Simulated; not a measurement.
# Run report: ZnHClO, molecular dynamics (part 1 of 2)

The run: molecular dynamics of ZnHClO. Method and program: RKS PBE0/def2-SVP.

It belongs to a series of runs on one base structure; here: dynamics from the start.

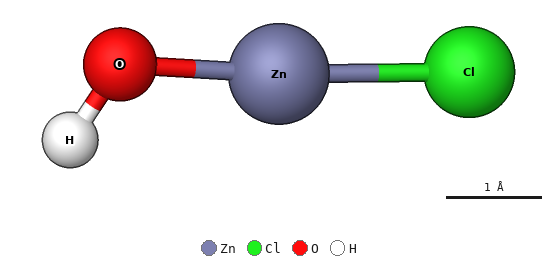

Fig. 1: The input geometry (ball-and-stick view, seen at an oblique angle). Sticks mark near contacts. Bond lengths as drawn: Cl–Zn 2.10 Å, H–O 0.96 Å and O–Zn 1.77 Å.

Input:
```yaml
crystal:
  periodic: [false, false, false]
  atoms:
    - { symbol: Zn, position_ang: [0.017738, -0.063891, 0.046237] }
    - { symbol: Cl, position_ang: [-0.010268, 0.036984, 2.142992] }
    - { symbol: O, position_ang: [0.008152, -0.029364, -1.720517] }
    - { symbol: H, position_ang: [0.239077, -0.861129, -2.145812] }
basis:
  gaussian: { orbitals: def2-SVP }
hamiltonian:
  xc: pbe0
md:
  timestep: 0.5
  n_steps: 150
  ensemble: nve
  temperature: 700.0
  initial_velocities: maxwell_boltzmann
  seed: 300129
```

Run on 1 thread of Arm Neoverse V2, 24 GiB of memory available, shared host.

Launched with:
```bash
dft run input.yaml --threads 1 --pin off --max-ram 2048MiB --backend cpu --events-out ev --progress --plain --runs-dir out
```

The program's output:
```
Engine: dft, aarch64-unknown-linux-gnu
Functional definition: PBE0
  parameter a = 0.25
  parameter kappa = 0.804
  parameter beta = 0.06672455060314922
  exchange = (1 - a)*pbe_x(kappa = kappa, mu = beta*pi^2/3) + a*exact_x
  correlation = pbe_c(beta = beta)
676 factors; integrals over basis functions are off by at most 3.4e-4 eV
mean field evaluation 1: about -62975.5945 eV, gradient 6.0e1 eV
mean field evaluation 2: about -62946.6966 eV, gradient 1.3e2 eV
mean field evaluation 4: about -62981.7024 eV, gradient 9.1e0 eV
mean field evaluation 8: about -62981.9075 eV, gradient 3.5e-1 eV
mean field evaluation 16: about -62981.9078 eV, gradient 7.8e-5 eV
mean field -62981.90780967 eV, -2314.5424213348 hartree, gradient 7.8e-5 eV, S^2 0.000000; 0 other end points of the search recorded, 0 dependent functions left out
the calculation of the forces begins
reference -62981.90784075 eV, -2314.5424224770 hartree; 28, 28 occupied and 40, 40 virtual orbitals, 676 factors
md step     0: t =     0.00 fs  T =   700.0 K  F+E_penalty+E_count = -62981.90780967 eV  E_kin = 0.180964 eV  conserved = -62981.72684567 eV  (27 SCF iters)
these checks for a lower state are left out or cut short: starts, cluster_reference, orbital_swaps, neighbouring_geometries, increment
676 factors; integrals over basis functions are off by at most 3.4e-4 eV
mean field -62981.89943332 eV, -2314.5421135099 hartree, gradient 2.6e-5 eV, S^2 0.000000; 0 other end points of the search recorded, 0 dependent functions left out
the calculation of the forces begins
reference -62981.89946453 eV, -2314.5421146569 hartree; 28, 28 occupied and 40, 40 virtual orbitals, 676 factors
md step     1: t =     0.50 fs  T =   669.2 K  F+E_penalty+E_count = -62981.89943332 eV  E_kin = 0.173005 eV  conserved = -62981.72642871 eV  (31 SCF iters)
[... from here on the SCF iterations and repeated set-up lines of each step are left out, up to the last step ...]
md step     2: t =     1.00 fs  T =   593.5 K  F+E_penalty+E_count = -62981.87920314 eV  E_kin = 0.153429 eV  conserved = -62981.72577397 eV  (31 SCF iters)
md step     3: t =     1.50 fs  T =   509.6 K  F+E_penalty+E_count = -62981.85692328 eV  E_kin = 0.131740 eV  conserved = -62981.72518357 eV  (32 SCF iters)
md step     4: t =     2.00 fs  T =   452.2 K  F+E_penalty+E_count = -62981.84174480 eV  E_kin = 0.116909 eV  conserved = -62981.72483562 eV  (22 SCF iters)
md step     5: t =     2.50 fs  T =   442.3 K  F+E_penalty+E_count = -62981.83915709 eV  E_kin = 0.114352 eV  conserved = -62981.72480548 eV  (23 SCF iters)
md step     6: t =     3.00 fs  T =   481.7 K  F+E_penalty+E_count = -62981.84963567 eV  E_kin = 0.124534 eV  conserved = -62981.72510136 eV  (25 SCF iters)
md step     7: t =     3.50 fs  T =   552.5 K  F+E_penalty+E_count = -62981.86850372 eV  E_kin = 0.142838 eV  conserved = -62981.72566598 eV  (32 SCF iters)
md step     8: t =     4.00 fs  T =   621.4 K  F+E_penalty+E_count = -62981.88699182 eV  E_kin = 0.160652 eV  conserved = -62981.72634022 eV  (32 SCF iters)
md step     9: t =     4.50 fs  T =   650.4 K  F+E_penalty+E_count = -62981.89496633 eV  E_kin = 0.168136 eV  conserved = -62981.72683019 eV  (31 SCF iters)
md step    10: t =     5.00 fs  T =   614.5 K  F+E_penalty+E_count = -62981.88562599 eV  E_kin = 0.158852 eV  conserved = -62981.72677425 eV  (32 SCF iters)
md step    11: t =     5.50 fs  T =   521.5 K  F+E_penalty+E_count = -62981.86083438 eV  E_kin = 0.134819 eV  conserved = -62981.72601519 eV  (31 SCF iters)
md step    12: t =     6.00 fs  T =   417.6 K  F+E_penalty+E_count = -62981.83291156 eV  E_kin = 0.107969 eV  conserved = -62981.72494266 eV  (32 SCF iters)
md step    13: t =     6.50 fs  T =   363.3 K  F+E_penalty+E_count = -62981.81830992 eV  E_kin = 0.093923 eV  conserved = -62981.72438664 eV  (24 SCF iters)
md step    14: t =     7.00 fs  T =   388.9 K  F+E_penalty+E_count = -62981.82537343 eV  E_kin = 0.100531 eV  conserved = -62981.72484284 eV  (23 SCF iters)
md step    15: t =     7.50 fs  T =   469.4 K  F+E_penalty+E_count = -62981.84726307 eV  E_kin = 0.121361 eV  conserved = -62981.72590212 eV  (32 SCF iters)
md step    16: t =     8.00 fs  T =   545.7 K  F+E_penalty+E_count = -62981.86779997 eV  E_kin = 0.141078 eV  conserved = -62981.72672235 eV  (31 SCF iters)
md step    17: t =     8.50 fs  T =   568.5 K  F+E_penalty+E_count = -62981.87381448 eV  E_kin = 0.146969 eV  conserved = -62981.72684543 eV  (31 SCF iters)
md step    18: t =     9.00 fs  T =   526.3 K  F+E_penalty+E_count = -62981.86243996 eV  E_kin = 0.136056 eV  conserved = -62981.72638377 eV  (26 SCF iters)
md step    19: t =     9.50 fs  T =   442.2 K  F+E_penalty+E_count = -62981.84001806 eV  E_kin = 0.114320 eV  conserved = -62981.72569762 eV  (32 SCF iters)
md step    20: t =    10.00 fs  T =   354.9 K  F+E_penalty+E_count = -62981.81683638 eV  E_kin = 0.091737 eV  conserved = -62981.72509978 eV  (24 SCF iters)
md step    21: t =    10.50 fs  T =   299.4 K  F+E_penalty+E_count = -62981.80216620 eV  E_kin = 0.077398 eV  conserved = -62981.72476839 eV  (24 SCF iters)
md step    22: t =    11.00 fs  T =   295.8 K  F+E_penalty+E_count = -62981.80123718 eV  E_kin = 0.076463 eV  conserved = -62981.72477373 eV  (24 SCF iters)
md step    23: t =    11.50 fs  T =   343.7 K  F+E_penalty+E_count = -62981.81396403 eV  E_kin = 0.088849 eV  conserved = -62981.72511512 eV  (24 SCF iters)
md step    24: t =    12.00 fs  T =   422.6 K  F+E_penalty+E_count = -62981.83496131 eV  E_kin = 0.109242 eV  conserved = -62981.72571972 eV  (32 SCF iters)
md step    25: t =    12.50 fs  T =   496.9 K  F+E_penalty+E_count = -62981.85486287 eV  E_kin = 0.128459 eV  conserved = -62981.72640411 eV  (32 SCF iters)
md step    26: t =    13.00 fs  T =   528.3 K  F+E_penalty+E_count = -62981.86342872 eV  E_kin = 0.136580 eV  conserved = -62981.72684913 eV  (32 SCF iters)
md step    27: t =    13.50 fs  T =   494.7 K  F+E_penalty+E_count = -62981.85459118 eV  E_kin = 0.127896 eV  conserved = -62981.72669515 eV  (32 SCF iters)
md step    28: t =    14.00 fs  T =   409.4 K  F+E_penalty+E_count = -62981.83168324 eV  E_kin = 0.105836 eV  conserved = -62981.72584750 eV  (32 SCF iters)
md step    29: t =    14.50 fs  T =   322.8 K  F+E_penalty+E_count = -62981.80825342 eV  E_kin = 0.083460 eV  conserved = -62981.72479294 eV  (32 SCF iters)
md step    30: t =    15.00 fs  T =   293.9 K  F+E_penalty+E_count = -62981.80037081 eV  E_kin = 0.075992 eV  conserved = -62981.72437919 eV  (23 SCF iters)
md step    31: t =    15.50 fs  T =   345.2 K  F+E_penalty+E_count = -62981.81422518 eV  E_kin = 0.089245 eV  conserved = -62981.72498033 eV  (24 SCF iters)
md step    32: t =    16.00 fs  T =   443.8 K  F+E_penalty+E_count = -62981.84079924 eV  E_kin = 0.114737 eV  conserved = -62981.72606263 eV  (32 SCF iters)
md step    33: t =    16.50 fs  T =   528.8 K  F+E_penalty+E_count = -62981.86349413 eV  E_kin = 0.136698 eV  conserved = -62981.72679586 eV  (32 SCF iters)
md step    34: t =    17.00 fs  T =   555.3 K  F+E_penalty+E_count = -62981.87038402 eV  E_kin = 0.143566 eV  conserved = -62981.72681780 eV  (31 SCF iters)
md step    35: t =    17.50 fs  T =   517.7 K  F+E_penalty+E_count = -62981.86015472 eV  E_kin = 0.133849 eV  conserved = -62981.72630601 eV  (32 SCF iters)
md step    36: t =    18.00 fs  T =   442.4 K  F+E_penalty+E_count = -62981.83999106 eV  E_kin = 0.114365 eV  conserved = -62981.72562631 eV  (27 SCF iters)
md step    37: t =    18.50 fs  T =   367.8 K  F+E_penalty+E_count = -62981.82015382 eV  E_kin = 0.095085 eV  conserved = -62981.72506858 eV  (25 SCF iters)
md step    38: t =    19.00 fs  T =   327.0 K  F+E_penalty+E_count = -62981.80933019 eV  E_kin = 0.084543 eV  conserved = -62981.72478703 eV  (24 SCF iters)
md step    39: t =    19.50 fs  T =   337.1 K  F+E_penalty+E_count = -62981.81197981 eV  E_kin = 0.087144 eV  conserved = -62981.72483545 eV  (23 SCF iters)
md step    40: t =    20.00 fs  T =   395.1 K  F+E_penalty+E_count = -62981.82733657 eV  E_kin = 0.102135 eV  conserved = -62981.72520205 eV  (24 SCF iters)
md step    41: t =    20.50 fs  T =   478.9 K  F+E_penalty+E_count = -62981.84961174 eV  E_kin = 0.123806 eV  conserved = -62981.72580551 eV  (32 SCF iters)
md step    42: t =    21.00 fs  T =   553.1 K  F+E_penalty+E_count = -62981.86944660 eV  E_kin = 0.142989 eV  conserved = -62981.72645790 eV  (32 SCF iters)
md step    43: t =    21.50 fs  T =   581.1 K  F+E_penalty+E_count = -62981.87706815 eV  E_kin = 0.150220 eV  conserved = -62981.72684781 eV  (32 SCF iters)
md step    44: t =    22.00 fs  T =   543.6 K  F+E_penalty+E_count = -62981.86718221 eV  E_kin = 0.140537 eV  conserved = -62981.72664489 eV  (32 SCF iters)
md step    45: t =    22.50 fs  T =   456.2 K  F+E_penalty+E_count = -62981.84374058 eV  E_kin = 0.117945 eV  conserved = -62981.72579530 eV  (32 SCF iters)
md step    46: t =    23.00 fs  T =   369.0 K  F+E_penalty+E_count = -62981.82018238 eV  E_kin = 0.095386 eV  conserved = -62981.72479638 eV  (32 SCF iters)
md step    47: t =    23.50 fs  T =   337.4 K  F+E_penalty+E_count = -62981.81167158 eV  E_kin = 0.087229 eV  conserved = -62981.72444210 eV  (24 SCF iters)
md step    48: t =    24.00 fs  T =   380.9 K  F+E_penalty+E_count = -62981.82350815 eV  E_kin = 0.098466 eV  conserved = -62981.72504205 eV  (24 SCF iters)
md step    49: t =    24.50 fs  T =   466.6 K  F+E_penalty+E_count = -62981.84670695 eV  E_kin = 0.120638 eV  conserved = -62981.72606869 eV  (32 SCF iters)
md step    50: t =    25.00 fs  T =   536.8 K  F+E_penalty+E_count = -62981.86553567 eV  E_kin = 0.138785 eV  conserved = -62981.72675096 eV  (32 SCF iters)
md step    51: t =    25.50 fs  T =   549.9 K  F+E_penalty+E_count = -62981.86891227 eV  E_kin = 0.142149 eV  conserved = -62981.72676341 eV  (32 SCF iters)
md step    52: t =    26.00 fs  T =   500.9 K  F+E_penalty+E_count = -62981.85575831 eV  E_kin = 0.129482 eV  conserved = -62981.72627586 eV  (32 SCF iters)
md step    53: t =    26.50 fs  T =   415.1 K  F+E_penalty+E_count = -62981.83295254 eV  E_kin = 0.107324 eV  conserved = -62981.72562843 eV  (32 SCF iters)
md step    54: t =    27.00 fs  T =   329.5 K  F+E_penalty+E_count = -62981.81028478 eV  E_kin = 0.085194 eV  conserved = -62981.72509126 eV  (32 SCF iters)
md step    55: t =    27.50 fs  T =   275.9 K  F+E_penalty+E_count = -62981.79613188 eV  E_kin = 0.071323 eV  conserved = -62981.72480880 eV  (27 SCF iters)
md step    56: t =    28.00 fs  T =   271.3 K  F+E_penalty+E_count = -62981.79497118 eV  E_kin = 0.070138 eV  conserved = -62981.72483353 eV  (24 SCF iters)
md step    57: t =    28.50 fs  T =   314.3 K  F+E_penalty+E_count = -62981.80641170 eV  E_kin = 0.081253 eV  conserved = -62981.72515880 eV  (24 SCF iters)
md step    58: t =    29.00 fs  T =   385.2 K  F+E_penalty+E_count = -62981.82530841 eV  E_kin = 0.099591 eV  conserved = -62981.72571722 eV  (32 SCF iters)
md step    59: t =    29.50 fs  T =   451.1 K  F+E_penalty+E_count = -62981.84297746 eV  E_kin = 0.116630 eV  conserved = -62981.72634766 eV  (32 SCF iters)
md step    60: t =    30.00 fs  T =   476.4 K  F+E_penalty+E_count = -62981.84993346 eV  E_kin = 0.123163 eV  conserved = -62981.72677088 eV  (32 SCF iters)
md step    61: t =    30.50 fs  T =   439.6 K  F+E_penalty+E_count = -62981.84031492 eV  E_kin = 0.113649 eV  conserved = -62981.72666597 eV  (32 SCF iters)
md step    62: t =    31.00 fs  T =   350.7 K  F+E_penalty+E_count = -62981.81658841 eV  E_kin = 0.090666 eV  conserved = -62981.72592290 eV  (32 SCF iters)
md step    63: t =    31.50 fs  T =   254.4 K  F+E_penalty+E_count = -62981.79069292 eV  E_kin = 0.065765 eV  conserved = -62981.72492833 eV  (32 SCF iters)
md step    64: t =    32.00 fs  T =   206.6 K  F+E_penalty+E_count = -62981.77784700 eV  E_kin = 0.053414 eV  conserved = -62981.72443337 eV  (24 SCF iters)
md step    65: t =    32.50 fs  T =   234.5 K  F+E_penalty+E_count = -62981.78548719 eV  E_kin = 0.060627 eV  conserved = -62981.72486061 eV  (24 SCF iters)
md step    66: t =    33.00 fs  T =   314.8 K  F+E_penalty+E_count = -62981.80720974 eV  E_kin = 0.081376 eV  conserved = -62981.72583372 eV  (32 SCF iters)
md step    67: t =    33.50 fs  T =   392.8 K  F+E_penalty+E_count = -62981.82814173 eV  E_kin = 0.101540 eV  conserved = -62981.72660201 eV  (32 SCF iters)
md step    68: t =    34.00 fs  T =   422.4 K  F+E_penalty+E_count = -62981.83595941 eV  E_kin = 0.109211 eV  conserved = -62981.72674839 eV  (32 SCF iters)
md step    69: t =    34.50 fs  T =   391.3 K  F+E_penalty+E_count = -62981.82751815 eV  E_kin = 0.101160 eV  conserved = -62981.72635773 eV  (32 SCF iters)
md step    70: t =    35.00 fs  T =   318.6 K  F+E_penalty+E_count = -62981.80811066 eV  E_kin = 0.082368 eV  conserved = -62981.72574235 eV  (32 SCF iters)
md step    71: t =    35.50 fs  T =   238.8 K  F+E_penalty+E_count = -62981.78692246 eV  E_kin = 0.061739 eV  conserved = -62981.72518342 eV  (32 SCF iters)
md step    72: t =    36.00 fs  T =   184.7 K  F+E_penalty+E_count = -62981.77260226 eV  E_kin = 0.047757 eV  conserved = -62981.72484505 eV  (24 SCF iters)
md step    73: t =    36.50 fs  T =   176.7 K  F+E_penalty+E_count = -62981.77048400 eV  E_kin = 0.045688 eV  conserved = -62981.72479644 eV  (24 SCF iters)
md step    74: t =    37.00 fs  T =   217.8 K  F+E_penalty+E_count = -62981.78133919 eV  E_kin = 0.056293 eV  conserved = -62981.72504597 eV  (27 SCF iters)
md step    75: t =    37.50 fs  T =   292.7 K  F+E_penalty+E_count = -62981.80121876 eV  E_kin = 0.075671 eV  conserved = -62981.72554761 eV  (25 SCF iters)
md step    76: t =    38.00 fs  T =   371.8 K  F+E_penalty+E_count = -62981.82230185 eV  E_kin = 0.096129 eV  conserved = -62981.72617303 eV  (32 SCF iters)
md step    77: t =    38.50 fs  T =   419.5 K  F+E_penalty+E_count = -62981.83511984 eV  E_kin = 0.108442 eV  conserved = -62981.72667764 eV  (32 SCF iters)
md step    78: t =    39.00 fs  T =   409.1 K  F+E_penalty+E_count = -62981.83250432 eV  E_kin = 0.105766 eV  conserved = -62981.72673854 eV  (32 SCF iters)
md step    79: t =    39.50 fs  T =   341.5 K  F+E_penalty+E_count = -62981.81443010 eV  E_kin = 0.088273 eV  conserved = -62981.72615757 eV  (32 SCF iters)
md step    80: t =    40.00 fs  T =   252.9 K  F+E_penalty+E_count = -62981.79055000 eV  E_kin = 0.065377 eV  conserved = -62981.72517262 eV  (32 SCF iters)
md step    81: t =    40.50 fs  T =   199.7 K  F+E_penalty+E_count = -62981.77611610 eV  E_kin = 0.051631 eV  conserved = -62981.72448515 eV  (25 SCF iters)
md step    82: t =    41.00 fs  T =   219.8 K  F+E_penalty+E_count = -62981.78149517 eV  E_kin = 0.056814 eV  conserved = -62981.72468073 eV  (24 SCF iters)
md step    83: t =    41.50 fs  T =   302.3 K  F+E_penalty+E_count = -62981.80374736 eV  E_kin = 0.078155 eV  conserved = -62981.72559237 eV  (24 SCF iters)
md step    84: t =    42.00 fs  T =   396.6 K  F+E_penalty+E_count = -62981.82901655 eV  E_kin = 0.102527 eV  conserved = -62981.72648927 eV  (32 SCF iters)
md step    85: t =    42.50 fs  T =   450.1 K  F+E_penalty+E_count = -62981.84316373 eV  E_kin = 0.116348 eV  conserved = -62981.72681574 eV  (32 SCF iters)
md step    86: t =    43.00 fs  T =   440.1 K  F+E_penalty+E_count = -62981.84032207 eV  E_kin = 0.113784 eV  conserved = -62981.72653797 eV  (32 SCF iters)
md step    87: t =    43.50 fs  T =   379.2 K  F+E_penalty+E_count = -62981.82396113 eV  E_kin = 0.098019 eV  conserved = -62981.72594227 eV  (32 SCF iters)
md step    88: t =    44.00 fs  T =   299.9 K  F+E_penalty+E_count = -62981.80285893 eV  E_kin = 0.077522 eV  conserved = -62981.72533733 eV  (32 SCF iters)
md step    89: t =    44.50 fs  T =   237.5 K  F+E_penalty+E_count = -62981.78631925 eV  E_kin = 0.061396 eV  conserved = -62981.72492359 eV  (24 SCF iters)
md step    90: t =    45.00 fs  T =   216.8 K  F+E_penalty+E_count = -62981.78084758 eV  E_kin = 0.056053 eV  conserved = -62981.72479484 eV  (24 SCF iters)
md step    91: t =    45.50 fs  T =   245.7 K  F+E_penalty+E_count = -62981.78848525 eV  E_kin = 0.063509 eV  conserved = -62981.72497610 eV  (25 SCF iters)
md step    92: t =    46.00 fs  T =   313.0 K  F+E_penalty+E_count = -62981.80635493 eV  E_kin = 0.080918 eV  conserved = -62981.72543704 eV  (25 SCF iters)
md step    93: t =    46.50 fs  T =   391.3 K  F+E_penalty+E_count = -62981.82723550 eV  E_kin = 0.101166 eV  conserved = -62981.72606911 eV  (27 SCF iters)
md step    94: t =    47.00 fs  T =   444.2 K  F+E_penalty+E_count = -62981.84147630 eV  E_kin = 0.114831 eV  conserved = -62981.72664530 eV  (32 SCF iters)
md step    95: t =    47.50 fs  T =   440.5 K  F+E_penalty+E_count = -62981.84071734 eV  E_kin = 0.113884 eV  conserved = -62981.72683361 eV  (32 SCF iters)
md step    96: t =    48.00 fs  T =   373.6 K  F+E_penalty+E_count = -62981.82295714 eV  E_kin = 0.096588 eV  conserved = -62981.72636930 eV  (32 SCF iters)
md step    97: t =    48.50 fs  T =   273.7 K  F+E_penalty+E_count = -62981.79614814 eV  E_kin = 0.070762 eV  conserved = -62981.72538590 eV  (32 SCF iters)
md step    98: t =    49.00 fs  T =   197.5 K  F+E_penalty+E_count = -62981.77561808 eV  E_kin = 0.051067 eV  conserved = -62981.72455151 eV  (25 SCF iters)
md step    99: t =    49.50 fs  T =   191.1 K  F+E_penalty+E_count = -62981.77396568 eV  E_kin = 0.049395 eV  conserved = -62981.72457018 eV  (24 SCF iters)
md step   100: t =    50.00 fs  T =   253.3 K  F+E_penalty+E_count = -62981.79090700 eV  E_kin = 0.065479 eV  conserved = -62981.72542830 eV  (24 SCF iters)
md step   101: t =    50.50 fs  T =   336.8 K  F+E_penalty+E_count = -62981.81347862 eV  E_kin = 0.087071 eV  conserved = -62981.72640772 eV  (32 SCF iters)
md step   102: t =    51.00 fs  T =   385.1 K  F+E_penalty+E_count = -62981.82641365 eV  E_kin = 0.099566 eV  conserved = -62981.72684772 eV  (31 SCF iters)
md step   103: t =    51.50 fs  T =   369.5 K  F+E_penalty+E_count = -62981.82215259 eV  E_kin = 0.095523 eV  conserved = -62981.72662968 eV  (30 SCF iters)
md step   104: t =    52.00 fs  T =   298.5 K  F+E_penalty+E_count = -62981.80319640 eV  E_kin = 0.077168 eV  conserved = -62981.72602872 eV  (32 SCF iters)
md step   105: t =    52.50 fs  T =   204.8 K  F+E_penalty+E_count = -62981.77833401 eV  E_kin = 0.052952 eV  conserved = -62981.72538219 eV  (32 SCF iters)
md step   106: t =    53.00 fs  T =   125.9 K  F+E_penalty+E_count = -62981.75747374 eV  E_kin = 0.032553 eV  conserved = -62981.72492055 eV  (24 SCF iters)
md step   107: t =    53.50 fs  T =    89.4 K  F+E_penalty+E_count = -62981.74785812 eV  E_kin = 0.023102 eV  conserved = -62981.72475587 eV  (24 SCF iters)
md step   108: t =    54.00 fs  T =   105.1 K  F+E_penalty+E_count = -62981.75209645 eV  E_kin = 0.027176 eV  conserved = -62981.72492076 eV  (24 SCF iters)
md step   109: t =    54.50 fs  T =   163.2 K  F+E_penalty+E_count = -62981.76757159 eV  E_kin = 0.042185 eV  conserved = -62981.72538656 eV  (25 SCF iters)
md step   110: t =    55.00 fs  T =   235.7 K  F+E_penalty+E_count = -62981.78698417 eV  E_kin = 0.060943 eV  conserved = -62981.72604152 eV  (32 SCF iters)
md step   111: t =    55.50 fs  T =   285.0 K  F+E_penalty+E_count = -62981.80032893 eV  E_kin = 0.073681 eV  conserved = -62981.72664818 eV  (32 SCF iters)
md step   112: t =    56.00 fs  T =   278.3 K  F+E_penalty+E_count = -62981.79879616 eV  E_kin = 0.071941 eV  conserved = -62981.72685534 eV  (27 SCF iters)
md step   113: t =    56.50 fs  T =   208.0 K  F+E_penalty+E_count = -62981.78014157 eV  E_kin = 0.053762 eV  conserved = -62981.72637920 eV  (32 SCF iters)
```

Timing: the PBE0/def2-SVP dynamics run behind this (4 atoms in its input) took 4.7 min (wall time) on one thread of Arm Neoverse V2. The machine was shared with other jobs. The program was a development build.
